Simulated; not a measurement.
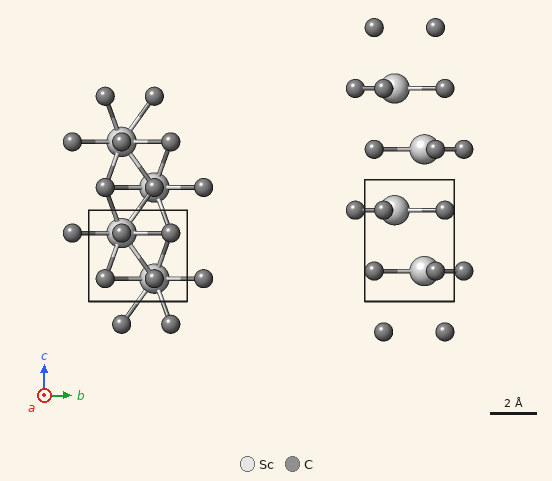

Two geometries of a crystal of ScC3 (built on the Ni3Sn (D0_19)_194 type) (coarse preliminary run), drawn at one scale. One is the start of a relaxation, the other its converged end. A ball-and-stick model of the cell of the calculation, repeated 1 × 1 × 2 with one cell outlined, seen along the a axis.

Computed with DFT PBE, scalar-relativistic, plane waves, PAW. Set-up: plane-wave cutoff 420 eV; k-point mesh 6 × 6 × 4; occupations gaussian; smearing width 0.1 eV; no spin polarisation; cell and atoms relaxed; force threshold 0.04 eV/Å; at most 70 steps.

Question: Which one is relaxed?

Answer: The right one is the relaxed one. Case: Ni3Sn (D0_19) type (P6_3/mmc, No. 194). Over 14 accepted moves (17 points after the start) the energy falls by 1376 meV per atom. Largest force component: 1.1 eV/Å at the start, 0.011 eV/Å at the end. The pressure goes from −16.32 to 0.03 GPa. The line search rejected the trial step at point 10 of the run, counted from 0. The SCF was repeated twice at an unchanged geometry on a basis and grid sized afresh for the cell, which shifted the energy by 32.2 meV per atom at most. The largest moves relative to the cell, 0.48 Å, are those of C atoms. Sc stays in place. Cell: a = b 4.968 → 4.522 Å (−9.0 %), c 3.988 → 5.322 Å (+33.5 %). Volume +10.5 %. Among the contacts that change: C–C 2.489 → 1.428 Å, C–Sc 2.454 → 3.205 Å, C–Sc 2.484 → 2.311 Å. New near contacts form: C–C (2.49 → 1.43 Å). Near contacts open: C–Sc (2.45 → 3.20 Å). Bond angles that change, for instance: C–Sc–C 59.9° → 84.0°, C–Sc–C 179.9° → 156.0°, Sc–C–Sc 179.9° → 156.0°. The space group stays P6_3/mmc (No. 194).

Limits of the set-up: the k-point mesh may be coarse for a cell with partly filled bands.

Timing: the PBE cell relaxation behind this (8 atoms in its input) took 57 s of wall time on one thread of Intel Xeon Platinum 8375C (Ice Lake), with a peak memory of 0.43 GiB. Command: `dft run input.yaml --threads 1 --pin off --max-ram 2560MiB --backend cpu --events-out ev --progress --plain --runs-dir out`. The host was shared with other jobs. The program was a development build.
